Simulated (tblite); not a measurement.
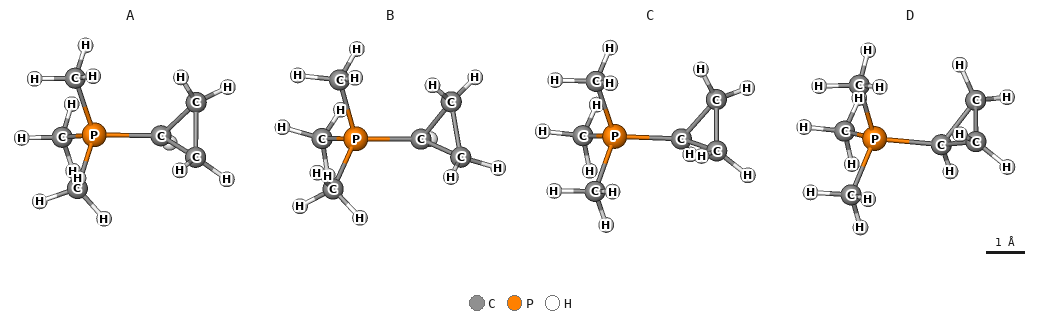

4 geometries from one relaxation of C6H14P (charge +1), in shuffled order. The picture is a ball-and-stick view, seen at a tilt.

Method: GFN2-xTB geometry optimisation, gas phase in tblite 0.8.0. 

### Put them in the order of the run, from the start to the converged end.

B, A, C, D. They are steps 0, 52, 118, 165, at +13.5 kcal/mol, +1.72 kcal/mol, +0.68 kcal/mol relative to the last. Over 165 geometry steps the energy falls by 13.5 kcal/mol. The largest moves after the best rigid fit, 1.26 Å, are those of H atoms. Largest moves by element: H 1.26 Å, C 0.58 Å, P 0.03 Å. Among the contacts that change: C–H 1.127 → 1.085 Å, C–H 1.112 → 1.079 Å, C–P 1.782 → 1.809 Å, C–C 1.490 → 1.507 Å. Among the angles between lasting bonds that change: C–P–C 116.4° → 109.0°, C–C–H 112.0° → 118.8°, P–C–C 114.1° → 120.8°. Groups turn about C–P by about 55°, C–P by about 40°.

Run time: the GFN2-xTB geometry optimisation behind this (21 atoms in its input) took 1.4 s (wall time) on one thread of Intel Xeon Platinum 8375C, with a peak memory of 0.18 GiB. The host was shared with other jobs, which can slow a run.
